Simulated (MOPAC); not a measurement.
## Geometry relaxation, with input and output: CH$_{7}$FPSi (charge +1) (part 1 of 2)

The run: geometry relaxation of CH$_{7}$FPSi, charge +1, SMILES FC[SiH2][PH3+]. Method and program: PM6-D3H4, closed shell, dispersion D3H4 (MOPAC 23.2.5).

The geometry comes from this level: GFN2-xTB.

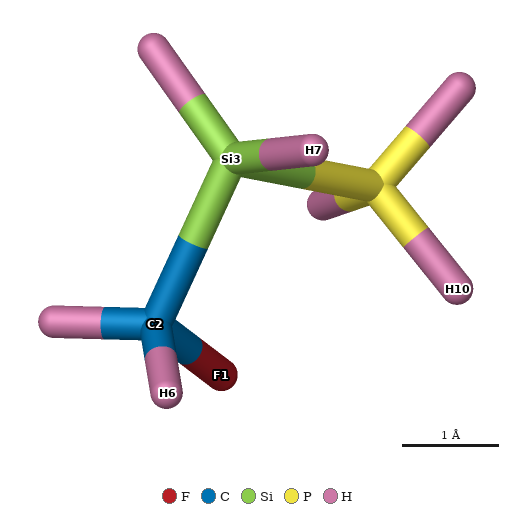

Fig. 1: The starting structure (stick view, seen at a tilt; atoms are numbered from 1 in the order of the input). Bond lengths as drawn: C–F 1.39 Å, C–H 1.09 Å, C–Si 1.93 Å, H–P 1.37 to 1.38 Å, H–Si 1.46 Å and P–Si 2.34 Å.

The input (input.mop)
```
PM6-D3H4 BFGS GNORM=0.01 CYCLES=300 PRECISE CHARGE=1 AUX(PRECISION=9) THREADS=1
CH7FPSi optimise
FC[SiH2][PH3+]
F     -1.356660     0.956190    -0.091340
C     -0.646760     0.961430     1.106850
Si     0.836360    -0.246950     0.824290
P      0.137040    -0.701940    -1.363170
H     -0.360260     1.999590     1.294550
H     -1.347900     0.648360     1.885040
H      0.738820    -1.530880     1.513620
H      2.141740     0.388370     0.664340
H      0.903270    -1.582400    -2.097550
H     -1.110440    -1.255230    -1.511280
H      0.064800     0.363480    -2.225340
```

Machine: 1 thread of Arm Neoverse N1, 54 GiB of memory available, shared host.

Command:
```bash
mopac input.mop
```

What the program printed
```
MOPAC v23.2.5
PM6-D3H4 CALCULATION RESULTS

 *  PM6-D3H4   - CORRECT DISPERSION AND HYDROGEN BOND TERMS USING THE D3H4 METHOD
 *
 *
 *
 *                 CHARGE ON SYSTEM = +1
 *
 *
 *
 *  PRECISE    - TIGHTER CRITERIA TO BE USED
 *  BFGS       - USE THE BFGS GEOMETRY OPTIMIZER
 *  THREADS=1  - MULTI-THREADING NOT USED
 *  CYCLES=    - DO A MAXIMUM OF 300 STEPS
 *  GNORM      - EXIT WHEN GRADIENT NORM DROPS BELOW 0.010
 *  AUX        - OUTPUT AUXILIARY INFORMATION
PM6-D3H4 BFGS GNORM=0.01 CYCLES=300 PRECISE CHARGE=1 AUX(PRECISION=9) THREADS=1
 CH7FPSi optimise
 FC[SiH2][PH3+]
   ATOM   CHEMICAL          X               Y               Z
  NUMBER   SYMBOL      (ANGSTROMS)     (ANGSTROMS)     (ANGSTROMS)

     1       F         -1.35666000  *   0.95619000  *  -0.09134000  *
     2       C         -0.64676000  *   0.96143000  *   1.10685000  *
     3      Si          0.83636000  *  -0.24695000  *   0.82429000  *
     4       P          0.13704000  *  -0.70194000  *  -1.36317000  *
     5       H         -0.36026000  *   1.99959000  *   1.29455000  *
     6       H         -1.34790000  *   0.64836000  *   1.88504000  *
     7       H          0.73882000  *  -1.53088000  *   1.51362000  *
     8       H          2.14174000  *   0.38837000  *   0.66434000  *
     9       H          0.90327000  *  -1.58240000  *  -2.09755000  *
    10       H         -1.11044000  *  -1.25523000  *  -1.51128000  *
    11       H          0.06480000  *   0.36348000  *  -2.22534000  *

          CARTESIAN COORDINATES

    NO.       ATOM           X           Y           Z

     1         F         -1.3567      0.9562     -0.0913
     2         C         -0.6468      0.9614      1.1069
     3        Si          0.8364     -0.2470      0.8243
     4         P          0.1370     -0.7019     -1.3632
     5         H         -0.3603      1.9996      1.2946
     6         H         -1.3479      0.6484      1.8850
     7         H          0.7388     -1.5309      1.5136
     8         H          2.1417      0.3884      0.6643
     9         H          0.9033     -1.5824     -2.0976
    10         H         -1.1104     -1.2552     -1.5113
    11         H          0.0648      0.3635     -2.2253

           Empirical Formula: C H7 F Si P  =    11 atoms

      MOLECULAR POINT GROUP   :   Cs

      RHF CALCULATION, NO. OF DOUBLY OCCUPIED LEVELS = 13

          Geometry optimization using BFGS
 CYCLE:     1 TIME:   0.016 TIME LEFT:  2.00D  GRAD.:    39.117 HEAT: -7.303003
 CYCLE:     2 TIME:   0.008 TIME LEFT:  2.00D  GRAD.:    53.062 HEAT: -7.851303
 CYCLE:     3 TIME:   0.008 TIME LEFT:  2.00D  GRAD.:    26.776 HEAT: -9.620456
 CYCLE:     4 TIME:   0.000 TIME LEFT:  2.00D  GRAD.:    26.660 HEAT: -10.14120
 CYCLE:     5 TIME:   0.008 TIME LEFT:  2.00D  GRAD.:    15.497 HEAT: -10.66558
 CYCLE:     6 TIME:   0.008 TIME LEFT:  2.00D  GRAD.:    16.752 HEAT: -10.71982
 CYCLE:     7 TIME:   0.008 TIME LEFT:  2.00D  GRAD.:     9.597 HEAT: -10.96135
 CYCLE:     8 TIME:   0.008 TIME LEFT:  2.00D  GRAD.:     6.560 HEAT: -11.04855
 CYCLE:     9 TIME:   0.008 TIME LEFT:  2.00D  GRAD.:     7.060 HEAT: -11.18869
 CYCLE:    10 TIME:   0.008 TIME LEFT:  2.00D  GRAD.:     3.060 HEAT: -11.25408
 CYCLE:    11 TIME:   0.008 TIME LEFT:  2.00D  GRAD.:     2.061 HEAT: -11.26726
 CYCLE:    12 TIME:   0.000 TIME LEFT:  2.00D  GRAD.:     1.736 HEAT: -11.27623
 CYCLE:    13 TIME:   0.008 TIME LEFT:  2.00D  GRAD.:     1.490 HEAT: -11.28268
 CYCLE:    14 TIME:   0.008 TIME LEFT:  2.00D  GRAD.:     1.036 HEAT: -11.28759
 CYCLE:    15 TIME:   0.008 TIME LEFT:  2.00D  GRAD.:     0.737 HEAT: -11.28948
 CYCLE:    16 TIME:   0.000 TIME LEFT:  2.00D  GRAD.:     0.579 HEAT: -11.29028
 CYCLE:    17 TIME:   0.008 TIME LEFT:  2.00D  GRAD.:     0.511 HEAT: -11.29088
 CYCLE:    18 TIME:   0.008 TIME LEFT:  2.00D  GRAD.:     0.446 HEAT: -11.29145
 CYCLE:    19 TIME:   0.008 TIME LEFT:  2.00D  GRAD.:     0.350 HEAT: -11.29179
 CYCLE:    20 TIME:   0.000 TIME LEFT:  2.00D  GRAD.:     0.262 HEAT: -11.29197
 CYCLE:    21 TIME:   0.008 TIME LEFT:  2.00D  GRAD.:     0.216 HEAT: -11.29208
 CYCLE:    22 TIME:   0.008 TIME LEFT:  2.00D  GRAD.:     0.181 HEAT: -11.29217
 CYCLE:    23 TIME:   0.008 TIME LEFT:  2.00D  GRAD.:     0.135 HEAT: -11.29222
 CYCLE:    24 TIME:   0.000 TIME LEFT:  2.00D  GRAD.:     0.098 HEAT: -11.29225
 CYCLE:    25 TIME:   0.008 TIME LEFT:  2.00D  GRAD.:     0.094 HEAT: -11.29227
 CYCLE:    26 TIME:   0.008 TIME LEFT:  2.00D  GRAD.:     0.112 HEAT: -11.29230
 CYCLE:    27 TIME:   0.000 TIME LEFT:  2.00D  GRAD.:     0.128 HEAT: -11.29233
 CYCLE:    28 TIME:   0.008 TIME LEFT:  2.00D  GRAD.:     0.125 HEAT: -11.29236
 CYCLE:    29 TIME:   0.008 TIME LEFT:  2.00D  GRAD.:     0.103 HEAT: -11.29239
 CYCLE:    30 TIME:   0.008 TIME LEFT:  2.00D  GRAD.:     0.090 HEAT: -11.29241
 CYCLE:    31 TIME:   0.000 TIME LEFT:  2.00D  GRAD.:     0.088 HEAT: -11.29243
 CYCLE:    32 TIME:   0.008 TIME LEFT:  2.00D  GRAD.:     0.081 HEAT: -11.29246
 CYCLE:    33 TIME:   0.008 TIME LEFT:  2.00D  GRAD.:     0.087 HEAT: -11.29248
 CYCLE:    34 TIME:   0.008 TIME LEFT:  2.00D  GRAD.:     0.066 HEAT: -11.29251
 CYCLE:    35 TIME:   0.016 TIME LEFT:  2.00D  GRAD.:     0.075 HEAT: -11.29252
 CYCLE:    36 TIME:   0.000 TIME LEFT:  2.00D  GRAD.:     0.063 HEAT: -11.29253
 CYCLE:    37 TIME:   0.008 TIME LEFT:  2.00D  GRAD.:     0.056 HEAT: -11.29253
 CYCLE:    38 TIME:   0.008 TIME LEFT:  2.00D  GRAD.:     0.040 HEAT: -11.29254
 CYCLE:    39 TIME:   0.008 TIME LEFT:  2.00D  GRAD.:     0.038 HEAT: -11.29254
 CYCLE:    40 TIME:   0.000 TIME LEFT:  2.00D  GRAD.:     0.033 HEAT: -11.29255
 CYCLE:    41 TIME:   0.008 TIME LEFT:  2.00D  GRAD.:     0.034 HEAT: -11.29255
 CYCLE:    42 TIME:   0.008 TIME LEFT:  2.00D  GRAD.:     0.035 HEAT: -11.29255
 CYCLE:    43 TIME:   0.000 TIME LEFT:  2.00D  GRAD.:     0.036 HEAT: -11.29256
 CYCLE:    44 TIME:   0.008 TIME LEFT:  2.00D  GRAD.:     0.037 HEAT: -11.29257
 CYCLE:    45 TIME:   0.008 TIME LEFT:  2.00D  GRAD.:     0.034 HEAT: -11.29257
 CYCLE:    46 TIME:   0.000 TIME LEFT:  2.00D  GRAD.:     0.028 HEAT: -11.29258
 CYCLE:    47 TIME:   0.008 TIME LEFT:  2.00D  GRAD.:     0.023 HEAT: -11.29258
 CYCLE:    48 TIME:   0.008 TIME LEFT:  2.00D  GRAD.:     0.029 HEAT: -11.29259
 CYCLE:    49 TIME:   0.000 TIME LEFT:  2.00D  GRAD.:     0.026 HEAT: -11.29259
 CYCLE:    50 TIME:   0.008 TIME LEFT:  2.00D  GRAD.:     0.021 HEAT: -11.29259
 CYCLE:    51 TIME:   0.008 TIME LEFT:  2.00D  GRAD.:     0.015 HEAT: -11.29259
 CYCLE:    52 TIME:   0.000 TIME LEFT:  2.00D  GRAD.:     0.012 HEAT: -11.29259
 CYCLE:    53 TIME:   0.008 TIME LEFT:  2.00D  GRAD.:     0.011 HEAT: -11.29259
 CYCLE:    54 TIME:   0.008 TIME LEFT:  2.00D  GRAD.:     0.011 HEAT: -11.29259
 CYCLE:    55 TIME:   0.008 TIME LEFT:  2.00D  GRAD.:     0.015 HEAT: -11.29259
 CYCLE:    56 TIME:   0.008 TIME LEFT:  2.00D  GRAD.:     0.020 HEAT: -11.29259
 CYCLE:    57 TIME:   0.016 TIME LEFT:  2.00D  GRAD.:     0.019 HEAT: -11.29259
 CYCLE:    58 TIME:   0.008 TIME LEFT:  2.00D  GRAD.:     0.020 HEAT: -11.29259
 CYCLE:    59 TIME:   0.008 TIME LEFT:  2.00D  GRAD.:     0.020 HEAT: -11.29259
 CYCLE:    60 TIME:   0.008 TIME LEFT:  2.00D  GRAD.:     0.022 HEAT: -11.29259
 CYCLE:    61 TIME:   0.016 TIME LEFT:  2.00D  GRAD.:     0.023 HEAT: -11.29259
 CYCLE:    62 TIME:   0.008 TIME LEFT:  2.00D  GRAD.:     0.023 HEAT: -11.29259
 CYCLE:    63 TIME:   0.008 TIME LEFT:  2.00D  GRAD.:     0.025 HEAT: -11.29259
 CYCLE:    64 TIME:   0.008 TIME LEFT:  2.00D  GRAD.:     0.024 HEAT: -11.29259
 CYCLE:    65 TIME:   0.008 TIME LEFT:  2.00D  GRAD.:     0.019 HEAT: -11.29259
 CYCLE:    66 TIME:   0.008 TIME LEFT:  2.00D  GRAD.:     0.023 HEAT: -11.29259
 CYCLE:    67 TIME:   0.016 TIME LEFT:  2.00D  GRAD.:     0.024 HEAT: -11.29259
 CYCLE:    68 TIME:   0.008 TIME LEFT:  2.00D  GRAD.:     0.023 HEAT: -11.29259
 CYCLE:    69 TIME:   0.008 TIME LEFT:  2.00D  GRAD.:     0.023 HEAT: -11.29259
 CYCLE:    70 TIME:   0.008 TIME LEFT:  2.00D  GRAD.:     0.020 HEAT: -11.29259
 CYCLE:    71 TIME:   0.008 TIME LEFT:  2.00D  GRAD.:     0.022 HEAT: -11.29259
 CYCLE:    72 TIME:   0.016 TIME LEFT:  2.00D  GRAD.:     0.020 HEAT: -11.29259
 CYCLE:    73 TIME:   0.008 TIME LEFT:  2.00D  GRAD.:     0.028 HEAT: -11.29259
 CYCLE:    74 TIME:   0.008 TIME LEFT:  2.00D  GRAD.:     0.026 HEAT: -11.29259
 CYCLE:    75 TIME:   0.008 TIME LEFT:  2.00D  GRAD.:     0.016 HEAT: -11.29259
 CYCLE:    76 TIME:   0.008 TIME LEFT:  2.00D  GRAD.:     0.025 HEAT: -11.29259
 CYCLE:    77 TIME:   0.016 TIME LEFT:  2.00D  GRAD.:     0.026 HEAT: -11.29259
 CYCLE:    78 TIME:   0.008 TIME LEFT:  2.00D  GRAD.:     0.026 HEAT: -11.29259
 CYCLE:    79 TIME:   0.008 TIME LEFT:  2.00D  GRAD.:     0.026 HEAT: -11.29259
 CYCLE:    80 TIME:   0.008 TIME LEFT:  2.00D  GRAD.:     0.028 HEAT: -11.29259
 CYCLE:    81 TIME:   0.008 TIME LEFT:  2.00D  GRAD.:     0.027 HEAT: -11.29259
 CYCLE:    82 TIME:   0.008 TIME LEFT:  2.00D  GRAD.:     0.028 HEAT: -11.29259
 CYCLE:    83 TIME:   0.016 TIME LEFT:  2.00D  GRAD.:     0.027 HEAT: -11.29259
 CYCLE:    84 TIME:   0.008 TIME LEFT:  2.00D  GRAD.:     0.027 HEAT: -11.29259
 CYCLE:    85 TIME:   0.016 TIME LEFT:  2.00D  GRAD.:     0.028 HEAT: -11.29259
 CYCLE:    86 TIME:   0.008 TIME LEFT:  2.00D  GRAD.:     0.027 HEAT: -11.29259
 CYCLE:    87 TIME:   0.016 TIME LEFT:  2.00D  GRAD.:     0.027 HEAT: -11.29259

                    NO POINT LOWER IN ENERGY THAN THE STARTING POINT
                    COULD BE FOUND IN THE LINE MINIMIZATION
 CYCLE:    88 TIME:   0.016 TIME LEFT:  2.00D  GRAD.:     0.027 HEAT: -11.29259
 CYCLE:    89 TIME:   0.008 TIME LEFT:  2.00D  GRAD.:     0.018 HEAT: -11.29259
 CYCLE:    90 TIME:   0.008 TIME LEFT:  2.00D  GRAD.:     0.019 HEAT: -11.29259
 CYCLE:    91 TIME:   0.016 TIME LEFT:  2.00D  GRAD.:     0.020 HEAT: -11.29259
 CYCLE:    92 TIME:   0.008 TIME LEFT:  2.00D  GRAD.:     0.019 HEAT: -11.29259
 CYCLE:    93 TIME:   0.008 TIME LEFT:  2.00D  GRAD.:     0.020 HEAT: -11.29259
 CYCLE:    94 TIME:   0.008 TIME LEFT:  2.00D  GRAD.:     0.020 HEAT: -11.29259

                    NO POINT LOWER IN ENERGY THAN THE STARTING POINT
                    COULD BE FOUND IN THE LINE MINIMIZATION
 CYCLE:    95 TIME:   0.016 TIME LEFT:  2.00D  GRAD.:     0.018 HEAT: -11.29259

 HEAT OF FORMATION IS ESSENTIALLY STATIONARY

 -------------------------------------------------------------------------------
 PM6-D3H4 BFGS GNORM=0.01 CYCLES=300 PRECISE CHARGE=1 AUX(PRECISION=9) THREADS=1
 CH7FPSi optimise
 FC[SiH2][PH3+]

     PETERS TEST WAS SATISFIED IN BFGS OPTIMIZATION
     SCF FIELD WAS ACHIEVED

                              PM6-D3H4 CALCULATION

          FINAL HEAT OF FORMATION =        -11.29259 KCAL/MOL =     -47.24820 KJ/MOL

          COSMO AREA              =        125.42 SQUARE ANGSTROMS
          COSMO VOLUME            =        117.07 CUBIC ANGSTROMS

          GRADIENT NORM           =          0.02204          =       0.00664 PER ATOM
          IONIZATION POTENTIAL    =         15.510799 EV
          HOMO LUMO ENERGIES (EV) =        -15.511 -4.671
          NO. OF FILLED LEVELS    =         13
          MOLECULAR WEIGHT        =         97.1240         POINT GROUP:  Cs

          MOLECULAR DIMENSIONS (Angstroms)

            Atom       Atom       Distance
            H     9    H     5     5.03193
            H    11    H     7     4.11233
            H    10    H     8     3.70472

          SCF CALCULATIONS        =        197

          WALL-CLOCK TIME         =      0.781 SECONDS
          COMPUTATION TIME        =      0.786 SECONDS

   ATOM   CHEMICAL          X               Y               Z
  NUMBER   SYMBOL      (ANGSTROMS)     (ANGSTROMS)     (ANGSTROMS)

     1       F         -1.35739579  *   0.94022584  *  -0.10312050  *
     2       C         -0.60850165  *   0.91691221  *   1.06464418  *
     3      Si          0.79374864  *  -0.26628468  *   0.67048110  *
     4       P          0.14397352  *  -0.66425900  *  -1.28830662  *
     5       H         -0.31367675  *   1.98364291  *   1.27385879  *
     6       H         -1.31064742  *   0.59822422  *   1.88566239  *
     7       H          0.76132750  *  -1.56550985  *   1.37897358  *
     8       H          2.13541221  *   0.34416004  *   0.53511513  *
     9       H          1.02270780  *  -1.60651036  *  -1.98883940  *
    10       H         -1.17847947  *  -1.28609682  *  -1.39060802  *
    11       H          0.10607212  *   0.49806226  *  -2.17914210  *

                             CARTESIAN COORDINATES

   1    F       -1.357395794     0.940225836    -0.103120500
   2    C       -0.608501646     0.916912214     1.064644183
   3   Si        0.793748645    -0.266284677     0.670481097
   4    P        0.143973522    -0.664259004    -1.288306619
   5    H       -0.313676751     1.983642906     1.273858788
   6    H       -1.310647417     0.598224219     1.885662388
   7    H        0.761327502    -1.565509852     1.378973585
   8    H        2.135412206     0.344160036     0.535115134
   9    H        1.022707800    -1.606510364    -1.988839401
  10    H       -1.178479474    -1.286096822    -1.390608019
  11    H        0.106072117     0.498062263    -2.179142105

           Empirical Formula: C H7 F Si P  =    11 atoms

      MOLECULAR POINT GROUP   :   Cs

                  EIGENVALUES
 -45.60688 -29.26432 -27.97470 -23.22986 -21.62134 -21.53260 -20.44878 -20.00498
 -19.50321 -17.41078 -17.12559 -16.09423 -15.51080  -4.67076  -4.20277  -4.07491
  -3.58217  -3.00688  -2.99402  -1.63917  -1.35721  -1.20269  -1.09400  -0.88248
  -0.19825  -0.00728   1.21003   1.84762 115.93662 116.04913 116.30085 116.47284
 116.80543

              NET ATOMIC CHARGES AND DIPOLE CONTRIBUTIONS

  ATOM NO.   TYPE          CHARGE      No. of ELECS.   s-Pop       p-Pop       d-Pop
    1          F          -0.167033        7.1670     1.97107     5.19596
    2          C          -0.487149        4.4871     1.14720     3.33995
    3         Si           0.526490        3.4735     1.16192     1.77344     0.53815
    4          P           0.365104        4.6349     1.31937     3.29386     0.02166
    5          H           0.209236        0.7908     0.79076
    6          H           0.209233        0.7908     0.79077
    7          H           0.001583        0.9984     0.99842
    8          H           0.001585        0.9984     0.99842
    9          H           0.099552        0.9004     0.90045
   10          H           0.120702        0.8793     0.87930
   11          H           0.120697        0.8793     0.87930
 DIPOLE           X         Y         Z       TOTAL
 POINT-CHG.     3.282    -3.367    -2.272     5.222
 HYBRID        -0.963     0.746     0.121     1.224
 SUM            2.319    -2.620    -2.151     4.108

          ATOMIC ORBITAL ELECTRON POPULATIONS

     Atom    s        px        py        pz      x^2-y^2     xz        z^2       yz        xy
    1  F   1.97107   1.76081   1.99223   1.44292
    2  C   1.14720   1.14834   1.24390   0.94771
    3 Si   1.16192   0.62865   0.64564   0.49915   0.14514   0.04936   0.12981   0.08839   0.12545
    4  P   1.31937   1.06635   1.05971   1.16780   0.00265   0.00373   0.00433   0.00650   0.00445
    5  H   0.79076
    6  H   0.79077
    7  H   0.99842
    8  H   0.99842
    9  H   0.90045
   10  H   0.87930
   11  H   0.87930

 *                    *
 * JOB ENDED NORMALLY *
 *                    *

 TOTAL JOB TIME:             0.78 SECONDS

 == MOPAC DONE ==
```

Trajectory as extended XYZ (Å, eV, eV/Å), 20 of the 95 frames kept, from step=0 to step=94
```
11
Properties=species:S:1:pos:R:3:forces:R:3 step=0 energy=-0.31669
F    -1.3465    0.9304   -0.0887    0.3681  -0.0397   0.1885
C    -0.6025    0.9343    1.0983   -0.6528  -0.1217  -0.3295
Si    0.7999   -0.2647    0.7143   -0.1526  -0.3105  -0.4740
P     0.1818   -0.6789   -1.2952   -0.1450   0.4051   0.1271
H    -0.3446    2.0132    1.3020    0.0985  -0.1348  -0.0508
H    -1.3594    0.6350    1.8976    0.3741  -0.0073  -0.1351
H     0.7603   -1.5512    1.5269   -0.0217   0.4539  -0.5066
H     2.1492    0.3908    0.6777   -0.2684  -0.1966  -0.1493
H     0.9429   -1.6170   -2.1228    0.4023  -0.1462   0.3493
H    -1.1429   -1.2859   -1.4817   -0.0680   0.0821   0.3831
H     0.1260    0.4320   -2.2764    0.0656   0.0158   0.5973
11
Properties=species:S:1:pos:R:3:forces:R:3 step=5 energy=-0.46486
F    -1.3405    0.9415   -0.1046   -0.1483   0.0219  -0.0801
C    -0.6255    0.9253    1.0817    0.2735   0.0631  -0.1070
Si    0.7851   -0.2447    0.6703    0.0732  -0.3862   0.1656
P     0.1711   -0.6711   -1.2967    0.0507   0.0713   0.2084
H    -0.3241    1.9942    1.2870   -0.0414  -0.0487   0.0082
H    -1.3312    0.6140    1.8969   -0.0563  -0.0314  -0.0085
H     0.7259   -1.5637    1.3752    0.0404   0.2137  -0.1089
H     2.1289    0.3600    0.5766    0.0351   0.0370   0.0043
H     0.9935   -1.6250   -2.0466    0.0531  -0.0405   0.1431
H    -1.1575   -1.2798   -1.3046   -0.1391  -0.0097  -0.1563
H     0.1431    0.4808   -2.1933   -0.1409   0.1095  -0.0688
```
